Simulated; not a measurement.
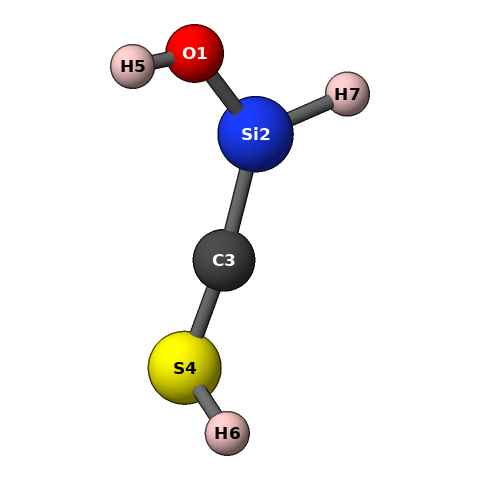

The questions are on Mulliken charges. Charge +1, singlet. The computed structure is the end point of a PBE-D4/def2-SVP optimisation. No frequency run is at hand to confirm it as a minimum. Level of theory: RKS PBE-D4/def2-SVP.

> Which atom carries the highest charge (most positive or least negative)?

Si2 (0.64 e).

> And the lowest?

O1, C3 (−0.25 e).

Give the Mulliken charges atom by atom.

```json
{"atom": "O1", "value (e)": "−0.25"}
{"atom": "Si2", "value (e)": "0.64"}
{"atom": "C3", "value (e)": "−0.25"}
{"atom": "S4", "value (e)": "0.38"}
{"atom": "H5", "value (e)": "0.25"}
{"atom": "H6", "value (e)": "0.15"}
{"atom": "H7", "value (e)": "0.08"}
```

Mulliken values depend strongly on the basis set and can even reverse the polarity of a bond.

Cost: the run behind this (7 atoms in its input) took 27 s of wall time on 2 threads of Arm Neoverse V2. The host was shared with other jobs. The program was a development build.
